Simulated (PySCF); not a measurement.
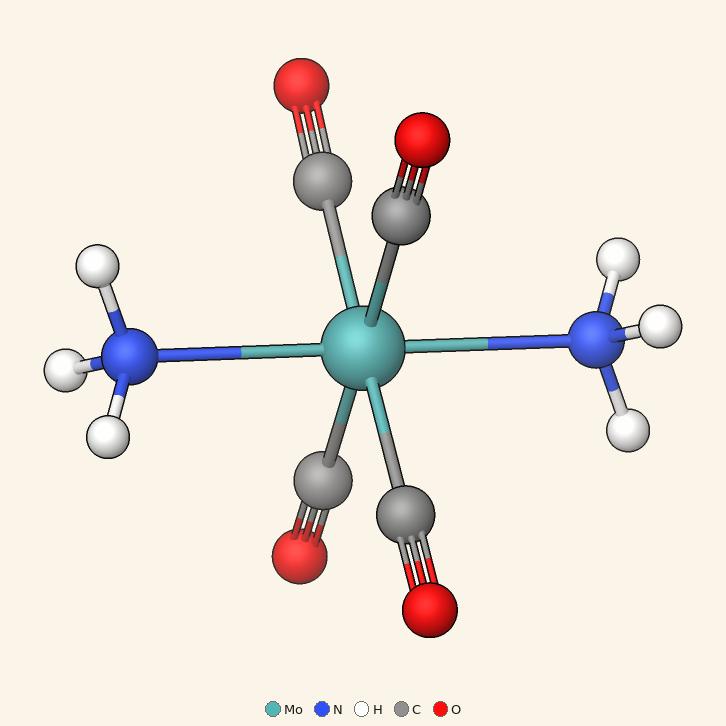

Charge 0, singlet. Computed geometry: PBE0-D3(BJ)/def2-SVP optimisation. No frequency run is at hand to confirm it as a minimum. Method: PBE0/def2-SVPD, gas phase, core potentials on Mo (PySCF 2.14.0). Excitations: vertical, linear response.

Predict the main results.

The species is C4H6MoN2O4 (`[NH3]->[Mo](<-[NH3])(<-[C-]#[O+])(<-[C-]#[O+])(<-[C-]#[O+])<-[C-]#[O+]`).
- dipole moment: 0.01 D
- HOMO energy (Kohn–Sham orbital): −5.18 eV
- LUMO energy (Kohn–Sham orbital): −1.67 eV
- HOMO–LUMO gap: 3.51 eV
- mean static polarisability: 137.4 bohr³
- lowest vertical singlet excitation: 2.42 eV
- its oscillator strength: 0.020

Time and hardware: the TDDFT PBE0/def2-SVPD run behind this (17 atoms in its input) took 4.6 min (wall time) on one thread of Intel Xeon at 2.5 GHz, with a peak memory of 1.5 GiB. The host was shared, so the time is rough.
